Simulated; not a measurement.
# Simulated STM of 1T-VSe2, 3 layers, AB, part 2 of 3

Wanted: filled- and empty-state images of 1T-VSe2, 3 layers, AB.

Plane-wave DFT, PBE-D3(BJ), built-in PAW (the session's first sound run).

So far: The structure; Relaxation.

## Step 2: Relaxation (continued)

Site moment by atom:

| atom | site moment (μB) |
| --- | --- |
| Se1 | -0.025 |
| V2 | 0.419 |
| Se3 | -0.020 |
| Se4 | 0.021 |
| V5 | -0.357 |
| Se6 | 0.022 |
| Se7 | -0.021 |
| V8 | 0.427 |
| Se9 | -0.026 |

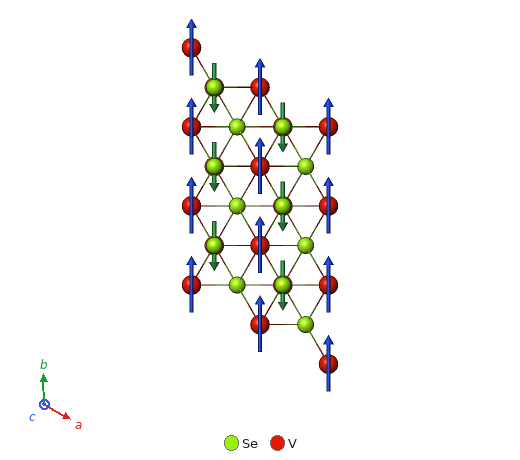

Site moment as arrows, the longest 0.427 μB. Up and down stand for the sign. Arrows give size and sign along the axis of quantisation, drawn up and down the page. The two directions have two colours. Bonds to atoms that aren't drawn are left out. 2×3×1 cells are drawn. Some periodic images of atoms are drawn too.

The lattice constant a goes from 3.330 to 3.280 Å.

## Step 3: Band densities for the images

This step: plane-wave DFT, PBE-D3(BJ), built-in PAW; Tersoff-Hamann images.

In the Tersoff-Hamann model the current follows the density of the states between the Fermi level and the bias, at the tip's place. That density is a faint tail, so the mesh is dense, empty bands are added and converged tightly, and narrow windows give the spectrum.

The cell differs from the one that the last finished run ended in (c 64.375 → 33.042 Å).

input.yaml reads:

```yaml
crystal:
  lattice:
    - [3.2801317565, 0.0, 0.0]
    - [-1.6400658782, 2.8406774289, 0.0]
    - [0.0, 0.0, 33.0424601067]
  atoms:
    - { symbol: Se, position: [0.6666666667, 0.3333333333, 0.2572447685], spin: -0.02 }
    - { symbol: V, position: [0.0, 0.0, 0.3055270229], spin: 0.42 }
    - { symbol: Se, position: [0.3333333333, 0.6666666667, 0.3533827159], spin: -0.02 }
    - { symbol: Se, position: [0.0, 0.0, 0.4451501802], spin: 0.02 }
    - { symbol: V, position: [0.3333333333, 0.6666666667, 0.4931137159], spin: -0.36 }
    - { symbol: Se, position: [0.6666666667, 0.3333333333, 0.5410953366], spin: 0.02 }
    - { symbol: Se, position: [0.6666666667, 0.3333333333, 0.6466137744], spin: -0.02 }
    - { symbol: V, position: [0.0, 0.0, 0.6944724866], spin: 0.43 }
    - { symbol: Se, position: [0.3333333333, 0.6666666667, 0.7427552315], spin: -0.03 }
magnetization:
  spin_polarized: true
kpoints:
  mp_grid: { grid: [24, 24, 1] }
hamiltonian:
  xc: pbe
  dispersion: d3bj
scf:
  occupations: { method: fermi_dirac, width: 0.05 }
  convergence: { dr2_threshold: 1.0e-09 }
  n_extra_bands: 16
efield:
  axis: 3
  dipole_correction: true
  ramp_position: 0.97
  ramp_width: 0.06
output:
  band_densities:
    - { e_range: [-1.0, 0] }
    - { e_range: [-1.5, 0] }
    - { e_range: [-2.5, 0] }
    - { e_range: [0, 1.0] }
    - { e_range: [0, 1.5] }
    - { e_range: [0, 2.5] }
    - { e_range: [-3.0, -2.8] }
    - { e_range: [-2.8, -2.6] }
    - { e_range: [-2.6, -2.4] }
    - { e_range: [-2.4, -2.2] }
    - { e_range: [-2.2, -2.0] }
    - { e_range: [-2.0, -1.8] }
    - { e_range: [-1.8, -1.6] }
    - { e_range: [-1.6, -1.4] }
    - { e_range: [-1.4, -1.2] }
    - { e_range: [-1.2, -1.0] }
    - { e_range: [-1.0, -0.8] }
    - { e_range: [-0.8, -0.6] }
    - { e_range: [-0.6, -0.4] }
    - { e_range: [-0.4, -0.2] }
    - { e_range: [-0.2, 0.0] }
    - { e_range: [0.0, 0.2] }
    - { e_range: [0.2, 0.4] }
    - { e_range: [0.4, 0.6] }
    - { e_range: [0.6, 0.8] }
    - { e_range: [0.8, 1.0] }
    - { e_range: [1.0, 1.2] }
    - { e_range: [1.2, 1.4] }
    - { e_range: [1.4, 1.6] }
    - { e_range: [1.6, 1.8] }
    - { e_range: [1.8, 2.0] }
    - { e_range: [2.0, 2.2] }
    - { e_range: [2.2, 2.4] }
    - { e_range: [2.4, 2.6] }
    - { e_range: [2.6, 2.8] }
    - { e_range: [2.8, 3.0] }
  band_residual_tolerance: 0.0001
  dos: { projected: true, e_range: [-5, 4] }
  write_potential: true
  write_density: true
  volumetric_format: npy
```

Launch:

```console
> dft run input.yaml --threads 4 --pin off --max-ram 12288MiB --backend cpu --events-out ev --progress --plain --runs-dir out
```

Numbers of over 12 decimals in the logs are rounded to 6 here.

The program printed:

```text
[...]
Crystal: 9 atoms, lattice volume = 307.883 Å³
Basis set: ecut = 420 eV, 6099 PW (Γ)
Bands: 84, of which v1, the nominal top of the filled ones, is band 68 counted from 1 (67 counted from 0)
Symmetry: 6 space group operations
k-points: 61 of 576 (time reversal used)
[...]
Starting moments: Σ|m| = 1.34 μB on 9 of 9 sites
[...]
SCF iter   1: F=—  HF=-41558.958677 eV  |F-HF|=—  |Δ(HF+E_count)|=         —  Δρ=1.62e-2 (↑1.62e-2 ↓1.40e-2)  dr2=4.58e0  dr2_m=1.09e-1  M=0.181 μB ∫|m|=0.601 μB  β_m=0.51  ethr=3.10e-3  p=-0.000 e·Å  D=-5.55e-7 V/Å  ΔV_dip=0.00 eV  dr2_dipole=1.91e-3  V_vac-E_F(+/−)=5.62/5.62 eV  ⟨swp⟩=7.2  Hψ=38801  notcnv=0  defer=108
[...]
efield: sawtooth ramp at fractional position 0.9700 (set: `efield.ramp_position`, or a place that a band, a saddle search or an elastic batch's reference lends), width 0.0600; the density the first Hamiltonian is built on has a dipole p = -0.000 e·Å; the dipole correction subtracts the counter field D = -5.55e-7 V/Å, which shifts the + side's vacuum level by +0.00 eV against the − side's; the planar-averaged density in the ramp window peaks in size at 8.1e-6 e/Å³
[...]
SCF iter   2: F=—  HF=-41559.558016 eV  |F-HF|=—  |Δ(HF+E_count)|=   5.99e-1  Δρ=9.14e-3 (↑9.14e-3 ↓8.07e-3)  dr2=9.80e-1  dr2_m=3.51e-2  M=0.173 μB ∫|m|=0.534 μB  β_m=0.43  ethr=3.10e-3  p=0.001 e·Å  D=5.91e-4 V/Å  ΔV_dip=-0.02 eV  dr2_dipole=9.08e-4  V_vac-E_F(+/−)=5.09/5.11 eV  ⟨swp⟩=2.0  Hψ=15042  notcnv=0  defer=366
density mixer auto → msr1: a metal under ldos (density of states about μ 1.13 of a free-electron gas's, 78 screened modes)
SCF iter   3: F=—  HF=-41561.161024 eV  |F-HF|=—  |Δ(HF+E_count)|=    1.60e0  Δρ=3.25e-3 (↑3.17e-3 ↓3.25e-3)  dr2=1.02e-1  dr2_m=1.81e-4  M=0.205 μB ∫|m|=0.580 μB  β_m=0.55  ethr=7.26e-4  p=0.001 e·Å  D=5.19e-4 V/Å  ΔV_dip=-0.02 eV  dr2_dipole=2.12e-4  V_vac-E_F(+/−)=4.81/4.83 eV  ⟨swp⟩=2.0  Hψ=14439  notcnv=0  defer=366
[...]
SCF iter  17: F=-41561.464625 eV  HF=-41561.464625 eV  |F-HF|=4.07e-10  |Δ(HF+E_count)|=  2.26e-10  Δρ=7.65e-8 (↑7.65e-8 ↓5.38e-8)  dr2=3.56e-10  dr2_m=1.19e-12  M=0.493 μB ∫|m|=1.712 μB  ethr=1.00e-12  p=0.001 e·Å  D=3.58e-4 V/Å  ΔV_dip=-0.01 eV  dr2_dipole=1.96e-10  V_vac-E_F(+/−)=4.97/4.98 eV  ⟨swp⟩=14.6  Hψ=38332  notcnv=0
SCF 1 converged in 17 iterations: F = -41561.464625 eV  dr2 = 3.56e-10
[...]
solved again in the potential of the output density, not every published eigenvalue holds within its bar: in spin ↑, 2177 eigenvalues moved, the lowest at band 0; the one that moved furthest (k=60, band 0), published at -60.597 eV, moved by 0.00028 eV, against a bar of 0.00013 eV; in spin ↓, 2202 eigenvalues moved, the lowest at band 1; the one that moved furthest (k=60, band 1), published at -60.139 eV, moved by 0.0 [...]
[...]
NSCF: frozen V_eff on 58 k-points
efield: sawtooth ramp at fractional position 0.9700 (kept from the solve that this one continues, or follows in the run), width 0.0600; the density the first Hamiltonian is built on has a dipole p = 0.001 e·Å; the dipole correction subtracts the counter field D = 3.58e-4 V/Å, which shifts the + side's vacuum level by -0.01 eV against the − side's; the planar-averaged density in the ramp window peaks in size at 6.7e-6 e/Å³
SCF converged after 17 iterations
Magnetization: 0.4931 μB (67.7465 up, 67.2535 down)
Absolute magnetization: 1.7048 μB (∫|ρ↑−ρ↓|, with the PAW one-centre terms)
[...]
Per-site moments (μB) at R_I (Å): [(-0.025941, 1.021436), (0.425079, 1.017700), (-0.021240, 1.017700), (0.022443, 1.018643), (-0.381718, 1.018643), (0.023257, 1.018801), (-0.021644, 1.017726), (0.424143, 1.017726), (-0.026142, 1.021440)]
Free energy (F): -41561.464625 eV
[...]
Internal energy: -41561.421546 eV  (E = F + TS)
E sigma→0 (E₀):  -41561.443086 eV
Entropy (-TS):   -0.043079 eV (-4.787 meV/atom)
Fermi energy:    4.246976 eV
Dipole field:    D = 0.000343 V/Å  (p = 0.000584 e·Å, saw-weighted, corrected)
Work function:   Φ+ = 4.9691 eV   Φ− = 4.9804 eV
Levels:          The Fermi level and band energies are counted from a zero that moves with the ramp; work functions are not
[...]
--- Band table (eV; the first three rows and the last of 122) ---
  k-point 0 ↑: bands = [... 64 lower, 3.9850, 4.1841, 4.4145, 4.4145, 4.7076, 5.2113, 5.2113, 5.3112, ... 12 higher]
  k-point 1 ↑: bands = [... 64 lower, 3.9421, 4.1539, 4.2905, 4.3309, 4.6173, 5.2156, 5.2651, 5.2761, ... 12 higher]
  k-point 2 ↑: bands = [... 64 lower, 3.8490, 3.9507, 4.1093, 4.1410, 4.5180, 5.1098, 5.1907, 5.3614, ... 12 higher]
  k-point 60 ↓: bands = [... 64 lower, 1.5976, 1.8661, 4.8807, 4.9289, 4.9528, 5.3200, 5.3283, 5.3389, ... 12 higher]
--- Band densities, each state counted as filled ---
  window                                       electrons  max residual (eV)  cut levels
  e_range: [-1, 0]                   2.588542 + 2.255208             2.0e-6           0
  e_range: [-1.5, 0]                 3.762153 + 3.329861             2.0e-6           0
  e_range: [-2.5, 0]                 8.293403 + 7.970486             2.6e-6           0
  e_range: [0, 1]                    3.946181 + 3.248264             4.5e-5           0
  e_range: [0, 1.5]                  6.843750 + 6.750000             4.5e-5           0
  e_range: [0, 2.5]                  9.269097 + 9.569444             4.5e-5           0
  e_range: [-3, -2.8]                0.699653 + 0.585069             2.0e-6           0
  e_range: [-2.8, -2.6]              1.065972 + 1.118056             2.1e-6           0
  e_range: [-2.6, -2.4]              1.145833 + 1.156250             2.7e-6           0
  e_range: [-2.4, -2.2]              1.369792 + 1.159722             2.6e-6           0
  e_range: [-2.2, -2]                1.177083 + 1.397569             1.9e-6           0
  e_range: [-2, -1.8]                0.697917 + 0.718750             1.8e-6           0
  e_range: [-1.8, -1.6]              0.572917 + 0.510417             1.8e-6           0
  e_range: [-1.6, -1.4]              0.395833 + 0.468750             1.6e-6           0
  e_range: [-1.4, -1.2]              0.480903 + 0.387153             1.5e-6           0
  e_range: [-1.2, -1]                0.505208 + 0.510417             1.8e-6           0
  e_range: [-1, -0.8]                0.463542 + 0.473958             1.6e-6           0
  e_range: [-0.8, -0.6]              0.385417 + 0.312500             1.8e-6           0
  e_range: [-0.6, -0.4]              0.354167 + 0.296875             1.6e-6           0
  e_range: [-0.4, -0.2]              0.789931 + 0.640625             1.9e-6           0
  e_range: [-0.2, 0]                 0.595486 + 0.531250             2.0e-6           0
  e_range: [0, 0.2]                  0.493056 + 0.576389             3.0e-6           0
  e_range: [0.2, 0.4]                0.510417 + 0.682292             6.2e-6           0
  e_range: [0.4, 0.6]                0.324653 + 0.314236             2.5e-5           0
  e_range: [0.6, 0.8]                1.437500 + 0.703125             4.5e-5           0
  e_range: [0.8, 1]                  1.180556 + 0.972222             3.7e-5           0
  e_range: [1, 1.2]                  1.991319 + 2.074653             3.5e-5           0
  e_range: [1.2, 1.4]                0.552083 + 0.864583             3.3e-5           0
  e_range: [1.4, 1.6]                0.739583 + 1.364583             3.3e-5           0
  e_range: [1.6, 1.8]                0.119792 + 0.270833             3.4e-5           0
  e_range: [1.8, 2]                  0.333333 + 0.187500             1.5e-6           0
  e_range: [2, 2.2]                  0.593750 + 0.458333             1.9e-6           0
  e_range: [2.2, 2.4]                0.711806 + 0.753472             2.3e-6           0
  e_range: [2.4, 2.6]                0.524306 + 0.611111             1.9e-6           0
  e_range: [2.6, 2.8]                0.572917 + 0.548611             1.9e-6           0
  e_range: [2.8, 3]                  1.206597 + 1.008681             2.1e-6           0
```

Wall time 5 min (4 threads of Arm Neoverse V2, shared host); peak memory 3.2 GiB; 20 min of CPU time.

This step gave:

```
energy at zero smearing   : -41561.4431 eV
total moment              : 0.4931 μB
work function, upper face : 4.969 eV
dipole along the normal   : 5.84e-4 e·Å
decay constant at -1 V    : 1.240 Å⁻¹
decay constant at -1.5 V  : 1.262 Å⁻¹
decay constant at -2.5 V  : 1.325 Å⁻¹
decay constant at +1 V    : 1.159 Å⁻¹
decay constant at +1.5 V  : 1.122 Å⁻¹
decay constant at +2.5 V  : 1.048 Å⁻¹
```

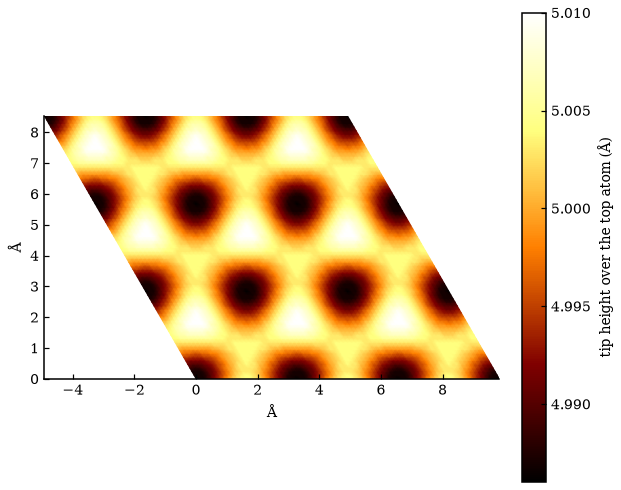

Tip height over the top atom over a1 and a2. Constant current at the density 1.331e-06 e/Å^3, sample bias +1 V, tip polarisation 0.4 along the up spin. The cell is repeated, with its origin at the lower left corner.

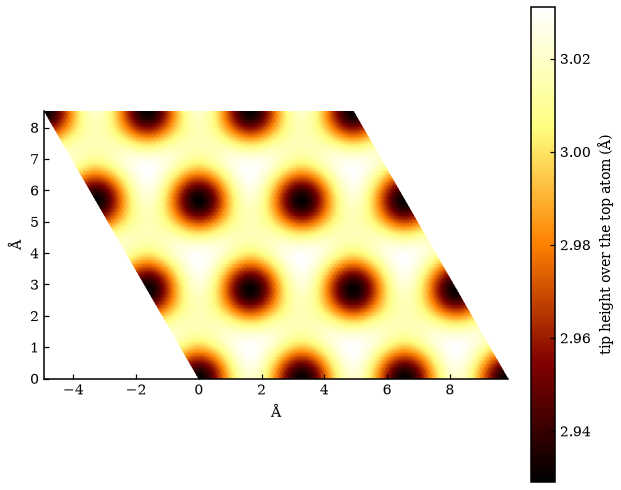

Tip height over the top atom over a1 and a2. Constant current at the density 4.328e-04 e/Å^3, sample bias +2.5 V, tip polarisation 0.4 along the up spin. The cell is repeated, with its origin at the lower left corner.

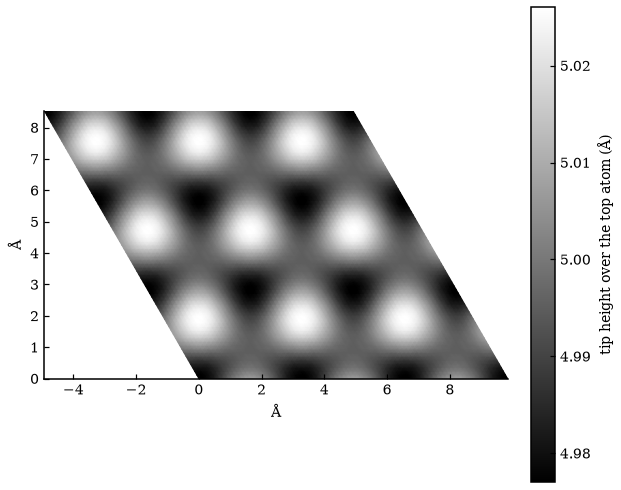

Tip height over the top atom over a1 and a2. Constant current at the density 7.014e-07 e/Å^3, sample bias -1.5 V, tip polarisation 0.4 along the up spin. The cell is repeated, with its origin at the lower left corner.

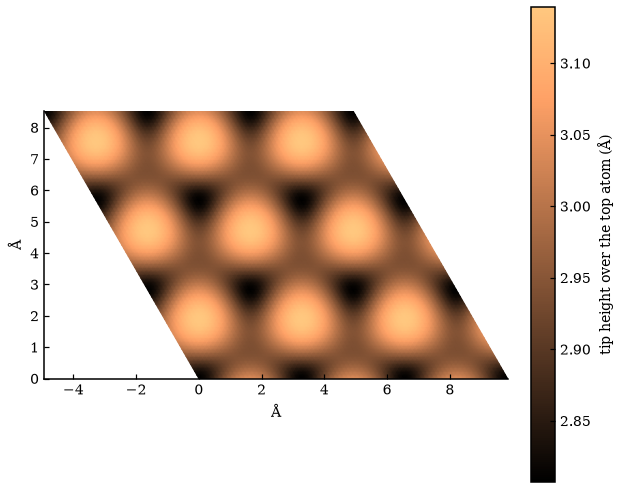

Tip height over the top atom over a1 and a2. Constant current at the density 6.546e-05 e/Å^3, sample bias -1 V, tip polarisation 0.4 along the up spin. The cell is repeated, with its origin at the lower left corner.

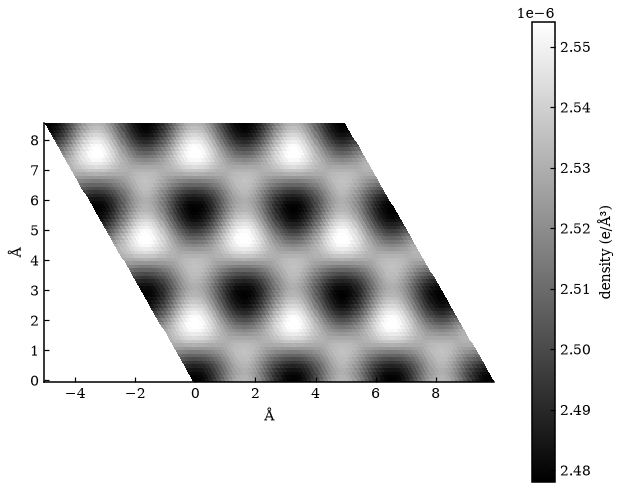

Density over a1 and a2. Constant height 5 Å over the top atom, sample bias +1.5 V. The cell is repeated, with its origin at the lower left corner.

Table of local density of states 4 A over the top atom by energy, zero at the Fermi level; values in e/(Å³ eV):

| energy (eV) | mean over the cell | over Se (atom 9) | over V (atom 8) |
| --- | --- | --- | --- |
| -2.90 | 1.8e-6 | 2.6e-6 | 1.5e-6 |
| -2.30 | 2.3e-6 | 4.1e-6 | 1.2e-6 |
| -1.70 | 7.8e-6 | 9.6e-6 | 6.8e-6 |
| -0.90 | 4.9e-6 | 5.8e-6 | 4.3e-6 |
| -0.30 | 1.1e-5 | 1.3e-5 | 9.9e-6 |
| -0.10 | 4.6e-6 | 5.8e-6 | 3.6e-6 |
| 0.30 | 9.2e-6 | 1.1e-5 | 7.9e-6 |
| 0.90 | 2.6e-5 | 2.6e-5 | 2.5e-5 |
| 1.70 | 8.5e-7 | 5.0e-7 | 7.4e-7 |
| 2.30 | 6.6e-5 | 6.5e-5 | 6.4e-5 |
| 2.90 | 7.4e-5 | 8.0e-5 | 7.6e-5 |

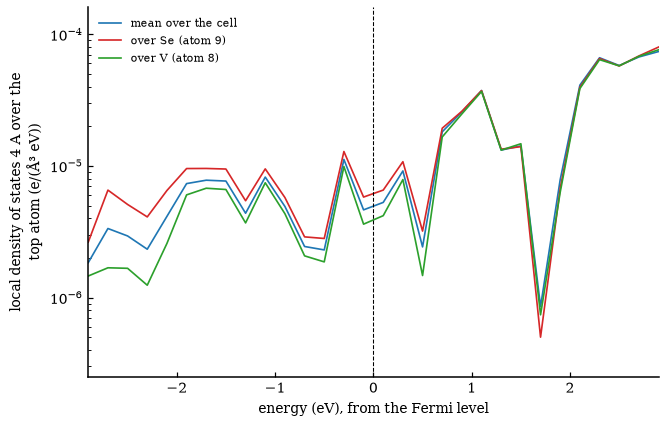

Local density of states 4 A over the top atom, plotted against energy.

Spin polarisation of the vacuum states at 4 A against energy, zero at the Fermi level:

| energy (eV) | mean over the cell | over Se (atom 9) | over V (atom 8) |
| --- | --- | --- | --- |
| -2.90 | -0.0946 | -0.0397 | -0.145 |
| -2.30 | 0.0102 | 0.0322 | -0.0470 |
| -1.70 | 0.146 | 0.133 | 0.159 |
| -0.90 | 0.0148 | 0.0348 | -0.00753 |
| -0.30 | 0.406 | 0.393 | 0.427 |
| -0.10 | 0.184 | 0.177 | 0.228 |
| 0.30 | -0.840 | -0.787 | -0.901 |
| 0.90 | 0.419 | 0.394 | 0.471 |
| 1.70 | -0.423 | -0.310 | -0.582 |
| 2.30 | 0.142 | 0.152 | 0.167 |
| 2.90 | 0.0360 | 0.0765 | 0.0450 |

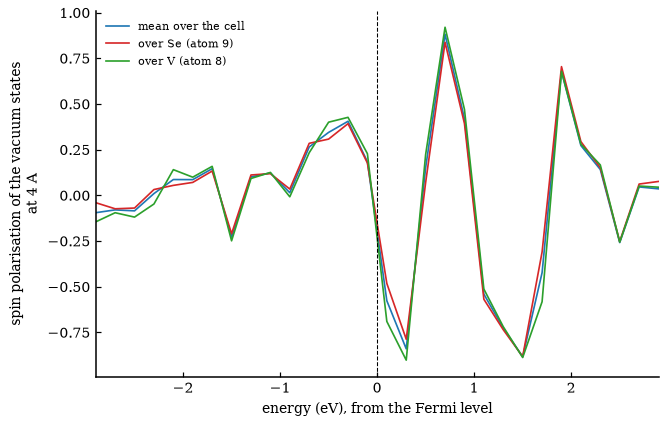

Spin polarisation of the vacuum states at 4 A, plotted against energy.

States from -1.5 to 0 eV. Table of planar mean of the window's density by height over the top atom:

| height over the top atom (Å) | planar mean of the window's density (e/Å³) |
| --- | --- |
| 1.50 | 0.00386 |
| 1.75 | 0.00210 |
| 2.00 | 0.00114 |
| 2.25 | 6.2e-4 |
| 2.50 | 3.4e-4 |
| 2.75 | 1.8e-4 |
| 3.00 | 1.0e-4 |
| 3.25 | 5.4e-5 |
| 3.50 | 2.9e-5 |
| 3.75 | 1.5e-5 |
| 4.00 | 8.2e-6 |
| 4.25 | 4.4e-6 |
| 4.50 | 2.3e-6 |
| 4.75 | 1.2e-6 |
| 5.00 | 6.4e-7 |
| 5.25 | 3.4e-7 |
| 5.50 | 1.8e-7 |
| 5.75 | 9.6e-8 |
| 6.00 | 5.1e-8 |
| 6.25 | 2.7e-8 |
| 6.50 | 1.4e-8 |
| 6.75 | 7.7e-9 |
| 7.00 | 4.1e-9 |

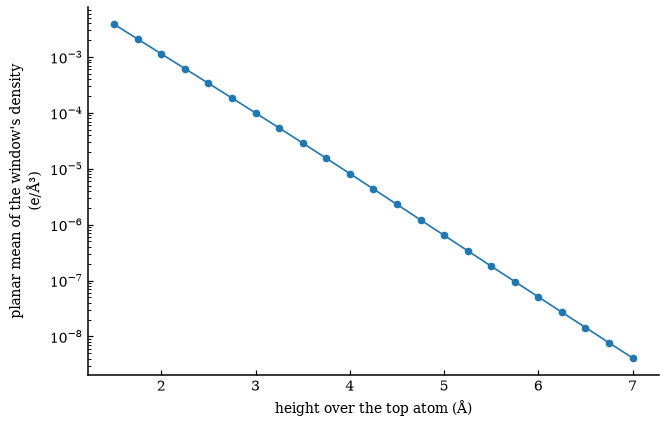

Planar mean of the window's density against height over the top atom.

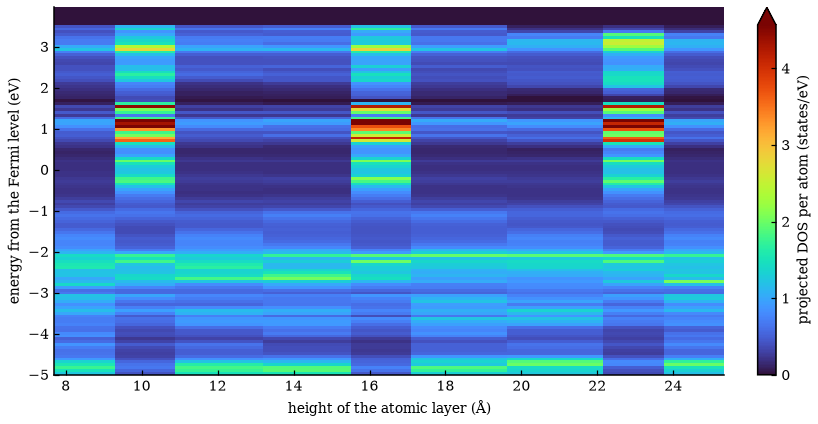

Projected DOS per atom over height of the atomic layer and energy from the Fermi level. Layers: Se V Se Se V Se Se V Se from below.

(Continued in part 3 of 3.)

[Logs are printed without paths, hosts, clocks, repeated set-up lines and the standing remarks that a program may print on its own settings, such as how far it seeks lower states.]

[Hosts, paths, dates, database ids (printed as entryN), source tags and the programs' standing remarks are cut or masked in the printed files.]
